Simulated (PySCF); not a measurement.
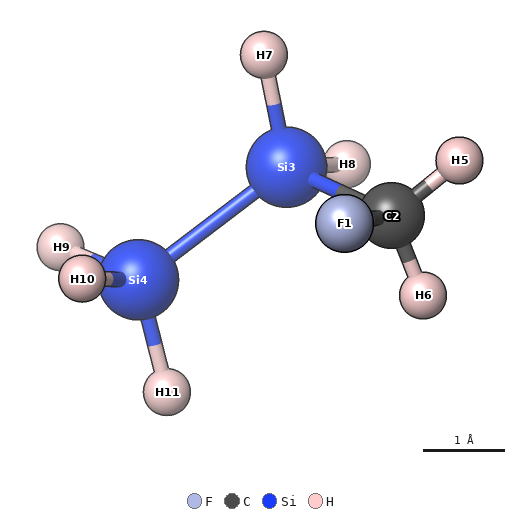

*The structure (ball-and-stick view, seen at a tilt; atoms are numbered from 1 in the order of the input).*

Bond lengths as drawn: C–F 1.38 Å, C–H 1.09 Å, C–Si 1.92 Å, H–Si 1.46 to 1.47 Å and Si–Si 2.31 Å.

**Run report: CH₇FSi₂, NMR shielding calculation**

The run: NMR shielding calculation of CH₇FSi₂, SMILES FC[SiH2][SiH3]. Method and program: GIAO PBE0/pcSseg-1 NMR shielding, non-relativistic, gas phase (PySCF 2.14.0).

The geometry comes from this level: GFN2-xTB. Figures and captions count atoms from 1; the log counts them from 0 in places.

## The input
```
{"job": {"kind": "nmr", "xc": "PBE0", "basis": "pcSseg-1"}, "charge": 0, "multiplicity": 1}
F     -1.751840     1.271578    -0.551162
C     -1.611004    -0.104551    -0.563883
Si    -0.191629    -0.620535     0.626136
Si     1.749383     0.506271     0.062055
H     -2.583248    -0.514023    -0.279880
H     -1.413394    -0.379447    -1.603448
H     -0.692761    -0.343013     1.978231
H     -0.149918    -2.084536     0.495077
H      2.856022     0.061880     0.915468
H      1.636036     1.956867     0.220034
H      2.157778     0.252180    -1.324592
```

The first line tells a small driver script what to run in PySCF; the rest is the geometry in Å.

Run as:
```bash
OMP_NUM_THREADS=1 python <driver script> task.json out
```

## The program's output
```
coarse grid: 9760 points
cycle   1  E = -720.6319099509  dE = -1.354e-02  |g| = 4.212e-01  |ddm| = 2.761e+00
cycle   2  E = -720.6116520448  dE =  2.026e-02  |g| = 5.845e-01  |ddm| = 7.167e-01
cycle   3  E = -720.6612787881  dE = -4.963e-02  |g| = 3.941e-02  |ddm| = 4.297e-01
cycle   4  E = -720.6615118945  dE = -2.331e-04  |g| = 1.667e-02  |ddm| = 3.696e-02
cycle   5  E = -720.6615785178  dE = -6.662e-05  |g| = 4.210e-03  |ddm| = 1.653e-02
cycle   6  E = -720.6615826038  dE = -4.086e-06  |g| = 5.611e-04  |ddm| = 4.547e-03
final grid: 84272 points
cycle   7  E = -720.6898160682  dE = -1.628e-05  |g| = 5.555e-03  |ddm| = 1.373e-02
cycle   8  E = -720.6898115926  dE =  4.476e-06  |g| = 7.399e-03  |ddm| = 8.560e-03
cycle   9  E = -720.6898227260  dE = -1.113e-05  |g| = 6.534e-04  |ddm| = 4.648e-03
cycle  10  E = -720.6898227881  dE = -6.203e-08  |g| = 1.833e-04  |ddm| = 6.438e-04
cycle  11  E = -720.6898227937  dE = -5.647e-09  |g| = 3.086e-05  |ddm| = 1.619e-04
cycle  12  E = -720.6898227939  dE = -2.174e-10  |g| = 6.989e-06  |ddm| = 4.321e-05
```

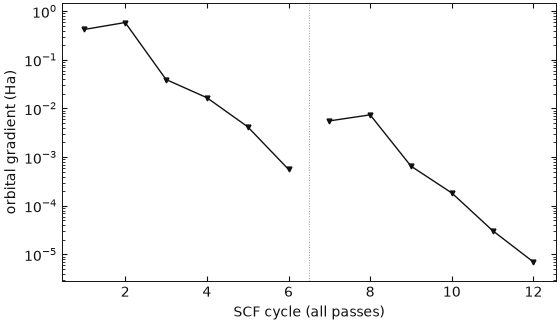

*Convergence of the self-consistent field: orbital gradient against the SCF cycle. The dotted line marks the change from a coarse to the final integration grid.*

The first 6 cycles use a coarse grid, the final grid takes over at cycle 7, and the field converges after 12 cycles in all.

```
converged SCF energy = -720.6898227939

GIAO shielding tensors (ppm)
atom      isotropic    diamagn.    paramagn.     s11        s22        s33       span
  0 F      463.271     474.065     -10.794    406.737    479.923    503.154     96.416
  1 C      108.775     246.884    -138.109     57.313     84.954    184.059    126.747
  2 Si     427.620     880.024    -452.404    393.883    425.661    463.316     69.433
  3 Si     468.764     879.782    -411.019    458.703    470.922    476.667     17.964
  4 H       26.419      28.521      -2.102     22.026     26.538     30.692      8.667
  5 H       26.782      29.756      -2.975     22.524     26.833     30.988      8.464
  6 H       27.608      29.015      -1.406     24.191     25.683     32.952      8.761
  7 H       27.938      29.147      -1.209     24.803     25.696     33.314      8.511
  8 H       28.261      28.516      -0.255     24.946     25.764     34.073      9.128
  9 H       28.059      28.865      -0.807     24.657     26.141     33.378      8.721
 10 H       28.166      28.952      -0.786     24.980     25.846     33.672      8.692
```

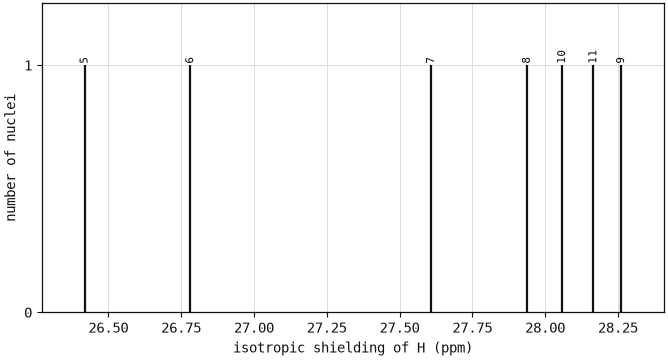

*Isotropic shieldings of the hydrogen nuclei in this fixed geometry, labelled by atom number; shielding grows to the right, so chemical shift grows to the left.*

The least shielded is H5 (26.4 ppm), the most shielded H9 (28.3 ppm).

## Summary

```csv
quantity,value
outcome,converged
total energy,−720.689823 hartree
HOMO,−8.40 eV
LUMO,−0.10 eV
dipole moment,1.57 D
"isotropic shielding, F",463.3 ppm
"isotropic shielding, C",108.8 ppm
"isotropic shielding, Si",427.6 to 468.8 ppm
"isotropic shielding, H",26.4 to 28.3 ppm
hardware,"1 CPU thread, shared host"
wall time,7.1 s
peak memory,0.52 GiB
```

Hardware: one thread of Arm Neoverse V2. The machine was shared with other jobs.
